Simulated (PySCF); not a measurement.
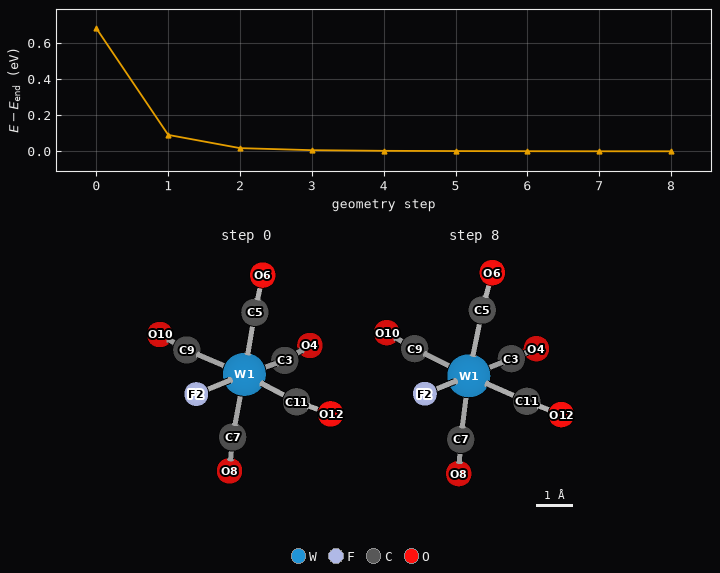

First and last geometry of a relaxation of WC5O5F (charge −1), with the history of the run. A ball-and-stick model, seen from a free direction.

The start comes from GFN2-xTB. Its atoms were then displaced at random by about 0.03 Å.

Theory: PBE0-D3(BJ)/def2-SVP geometry optimisation, gas phase (PySCF 2.14.0, density-fitted response routines). 

What do the curves and the structures tell?

Answer. It converged. The largest moves after the best rigid fit, 0.11 Å, are those of W1 and C3. By element the largest moves are W 0.11 Å, C 0.11 Å, O 0.11 Å, F 0.02 Å. Some distances before and after: W1–C11 1.931 → 2.061 Å, W1–F2 2.145 → 2.059 Å, W1–C9 2.092 → 2.060 Å, W1–C7 2.031 → 2.059 Å. Bond angles that change, for instance: W1–C3–O4 168.5° → 179.8°, F2–W1–C3 173.4° → 179.8°, F2–W1–C9 87.8° → 92.6°. The energy falls by 0.682 eV in 8 geometry steps.

| step | E − E(0), eV |
| --- | --- |
| 0 | 0.0000 |
| 1 | -0.5908 |
| 2 | -0.6642 |
| 3 | -0.6755 |
| 4 | -0.6792 |
| 5 | -0.6804 |
| 6 | -0.6812 |
| 7 | -0.6816 |
| 8 | -0.6818 |

Limits of the set-up: the basis has no diffuse functions, which an anion needs.

Time and hardware: the PBE0-D3(BJ)/def2-SVP geometry optimisation behind this (12 atoms in its input) took 6.3 min of wall time on one thread of Arm Neoverse N1, with a peak memory of 0.81 GiB. The host was shared with other jobs, which can slow a run.
